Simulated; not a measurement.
## Single-point calculation, with input and output: HoTe (part 1 of 3)

HoTe (Fm-3m, 4 atoms in the cell), computed with DFT PBEsol+U, scalar-relativistic, plane waves, PAW, Ueff = 4 eV on Ho atom 1 f; Ueff = 4 eV on Ho atom 3 f.

The structure was built on a prototype by a generator; it need not be a known phase. The run did not end well. It belongs to a series of runs on one base structure; here: random orbitals: pairs, high filling.

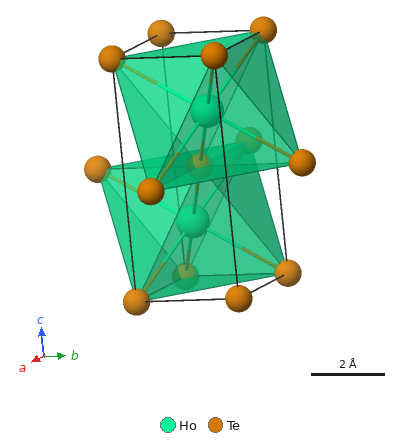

The input geometry (polyhedral view of the reduced cell, seen slightly off an axis; polyhedra are completed across the faces of the cell).

The input:
```yaml
crystal:
  lattice:
    - [0.0, 3.03599961, 3.03599961]
    - [3.03599961, 0.0, 3.03599961]
    - [6.07199922, 6.07199922, 0.0]
  atoms:
    - { symbol: Ho, position: [0.5, 0.5, 0.25], spin: 4.0 }
    - { symbol: Te, position: [0.0, 0.0, 0.0] }
    - { symbol: Ho, position: [0.5, 0.5, 0.75], spin: -4.0 }
    - { symbol: Te, position: [0.0, 0.0, 0.5] }
basis:
  ecutwfc: 420
  ecutrho_ratio: 4
kpoints:
  mp_grid: { grid: [5, 5, 5] }
hamiltonian:
  xc: pbesol
  hubbard:
    sites:
      - { site: 0, l: f, u_eff: 4.0, starting_ns: [{ spin: up, occupation_matrix: s0up }, { spin: down, occupation_matrix: s0down }] }
      - { site: 2, l: f, u_eff: 4.0, starting_ns: [{ spin: up, occupation_matrix: s2up }, { spin: down, occupation_matrix: s2down }] }
    occupation_matrices:
      s0up:
        matrix:
          - [0.97, 0.0, 0.0, 0.0, 0.0, 0.0, 0.0]
          - [0.0, 0.97, 0.0, 0.0, 0.0, 0.0, 0.0]
          - [0.0, 0.0, 0.97, 0.0, 0.0, 0.0, 0.0]
          - [0.0, 0.0, 0.0, 0.97, 0.0, 0.0, 0.0]
          - [0.0, 0.0, 0.0, 0.0, 0.97, 0.0, 0.0]
          - [0.0, 0.0, 0.0, 0.0, 0.0, 0.97, 0.0]
          - [0.0, 0.0, 0.0, 0.0, 0.0, 0.0, 0.97]
      s0down:
        matrix:
          - [0.73413, 0.0, -0.41042, 0.0, 0.0, 0.0, 0.0]
          - [0.0, 0.02, 0.0, 0.0, 0.0, 0.0, 0.0]
          - [-0.41042, 0.0, 0.25587, 0.0, 0.0, 0.0, 0.0]
          - [0.0, 0.0, 0.0, 0.495, 0.0, -0.475, 0.0]
          - [0.0, 0.0, 0.0, 0.0, 0.97, 0.0, 0.0]
          - [0.0, 0.0, 0.0, -0.475, 0.0, 0.495, 0.0]
          - [0.0, 0.0, 0.0, 0.0, 0.0, 0.0, 0.02]
      s2up:
        matrix:
          - [0.02, 0.0, 0.0, 0.0, 0.0, 0.0, 0.0]
          - [0.0, 0.25587, -0.41042, 0.0, 0.0, 0.0, 0.0]
          - [0.0, -0.41042, 0.73413, 0.0, 0.0, 0.0, 0.0]
          - [0.0, 0.0, 0.0, 0.495, 0.475, 0.0, 0.0]
          - [0.0, 0.0, 0.0, 0.475, 0.495, 0.0, 0.0]
          - [0.0, 0.0, 0.0, 0.0, 0.0, 0.73413, -0.41042]
          - [0.0, 0.0, 0.0, 0.0, 0.0, -0.41042, 0.25587]
      s2down:
        matrix:
          - [0.97, 0.0, 0.0, 0.0, 0.0, 0.0, 0.0]
          - [0.0, 0.97, 0.0, 0.0, 0.0, 0.0, 0.0]
          - [0.0, 0.0, 0.97, 0.0, 0.0, 0.0, 0.0]
          - [0.0, 0.0, 0.0, 0.97, 0.0, 0.0, 0.0]
          - [0.0, 0.0, 0.0, 0.0, 0.97, 0.0, 0.0]
          - [0.0, 0.0, 0.0, 0.0, 0.0, 0.97, 0.0]
          - [0.0, 0.0, 0.0, 0.0, 0.0, 0.0, 0.97]
    ns_hold: { iters: 5 }
scf:
  occupations: { method: gaussian, width: 0.05 }
  lower_state_search: "off"
  max_iter: 150
output:
  forces: true
  stress: true
  eigenvalues: true
  populations: true
  hubbard: { sites: [{ site: 0, l: f }, { site: 2, l: f }] }
magnetization:
  spin_polarized: true
```

Machine: 4 threads of Arm Neoverse V1, 24 GiB of memory available, shared host.

Launch command:
```bash
dft run input.yaml --threads 4 --pin off --max-ram 6144MiB --backend cpu --events-out ev --progress --plain --runs-dir out
```

Output:
```
Warning: crystal.symmetry: narrowed to the stabiliser of the occupation matrices — unitary ops 12 → 2, anti-unitary 12 → 0; lowered by the specified shells (site 0, l: f), (site 2, l: f); largest admitted image defect 4.4e-16, smallest excluded 4.8e-1 — at a splitting's scale: the group the occupation matrices' own texture admits
Ho: projections on atomic orbitals take those of the free atom [Kr 4d10] 4f11 5s2 5p6 5d0 6s2, of charge +0.00 (hamiltonian.pseudopotentials.projection_atoms); the dataset's partial waves leave at most 4.5e-4 of an orbital's norm unspanned inside its sphere
Te: projections on atomic orbitals take those of the free atom [Kr] 4d10 5s2 5p4, of charge +0.00 (hamiltonian.pseudopotentials.projection_atoms); the dataset's partial waves leave at most 7.8e-6 of an orbital's norm unspanned inside its sphere
Engine: dft, aarch64-unknown-linux-gnu
Pseudopotentials: kind: paw
Pseudopotential: Ho, paw, valence charge 21, recommended cutoff 420 eV (normal), Ho.paw
Pseudopotential: Te, paw, valence charge 16, recommended cutoff 420 eV (normal), Te.paw
Functional definition: PBEsol
  exchange = pbesol_x
  correlation = pbesol_c
Crystal: 4 atoms, lattice volume = 111.935 Å³
Basis set: ecut = 420 eV, 2171 PW (Γ), exchange–correlation on 60×60×120 points (8 copies of the dense FFT grid, shifted against one another)
Bands: 50, of which v1, the nominal top of the filled ones, is band 37 counted from 1 (36 counted from 0)
Symmetry: 2 space group operations
k-points: 63 of 125
Non-local potential: Ho, projectors of the file, l = 0: 3, l = 1: 2, l = 2: 2, l = 3: 3
Non-local potential: Te, projectors of the file, l = 0: 2, l = 1: 2, l = 2: 2, l = 3: 2
PAW form: soft (Blöchl's): semilocal exchange-correlation on the pseudo side does not see the compensation charge
PAW frozen core: Ho, regenerated for the run's functional, and the local potential with it (the file was generated under x = pbe(κ = 0.804, μ = 0.2195149727645171), c = pbe(β = 0.06672455060314922))
PAW frozen core: Te, regenerated for the run's functional, and the local potential with it (the file was generated under x = pbe(κ = 0.804, μ = 0.2195149727645171), c = pbe(β = 0.06672455060314922))
PAW one-centre angular grid: Ho, 590 points (default); XC on 64 Gauss nodes
PAW one-centre angular grid: Te, 590 points (default); XC on 64 Gauss nodes
Initial density: superposition of atomic densities (chi_scale 0.1, normalization cell, long waves kept (reshape's long-wave potential 0.00 eV rms))
Starting moments: Σ|m| = 8 μB on 2 of 4 sites
Initial wavefunctions: pseudopotential atomic-orbital guess
Functional: x = pbesol(κ = 0.804, μ = 0.12345679012345678), c = pbesol(β = 0.046)
```

The run behind this (4 atoms in its input) was stopped at its time limit after 67 s of wall time on 4 threads of Arm Neoverse V1. The machine was shared, and the program was a development build.
